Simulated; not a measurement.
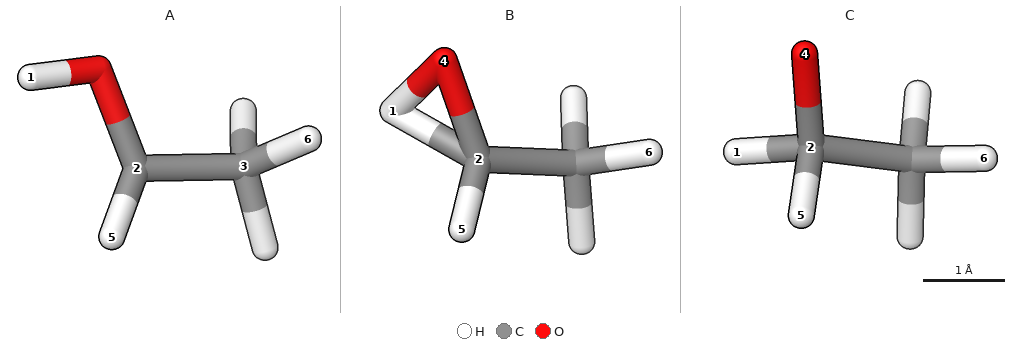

Three geometries of C$_{2}$H$_{5}$O (multiplicity 2): a saddle point and the two minima that it joins, in shuffled order. The picture is a stick view, seen at a tilt. Sticks join atoms that are closer than about 1.2 times the sum of their covalent radii (a little more with hydrogen).

Stationary points at PBE0-D4/def2-TZVP, single-point energies with CCSD(T)/CBS (def2-TZVPP where no basis is named). The energies are electronic, without zero-point or thermal terms, and both ends are the minima reached downhill from the saddle, with any fragments still in contact. CCSD(T)/CBS stands for a frozen-core estimate: MP2 correlation extrapolated from def2-TZVPP and def2-QZVPP, CCSD(T) minus MP2 from the smaller set.

Identify the saddle point and describe the reaction.

Answer. Frame B is the saddle point. From C over the saddle to A, a bond forms: H–O (1.98 → 1.21 → 0.96 Å). A bond breaks: C–H (1.11 → 1.27 → 1.91 Å). The saddle has one imaginary mode, 1956i cm⁻¹. With CCSD(T)/CBS the barrier is 29.4 kcal/mol from C and 41.1 kcal/mol from A, and A lies 11.7 kcal/mol below C.

Time and hardware: 3 of the runs behind this (PBE0-D4/def2-TZVP vibrational analysis; inputs of 8 atoms) needed 53 to 63 s of wall time each, on 2 threads (processor not recorded). The program was a development build.
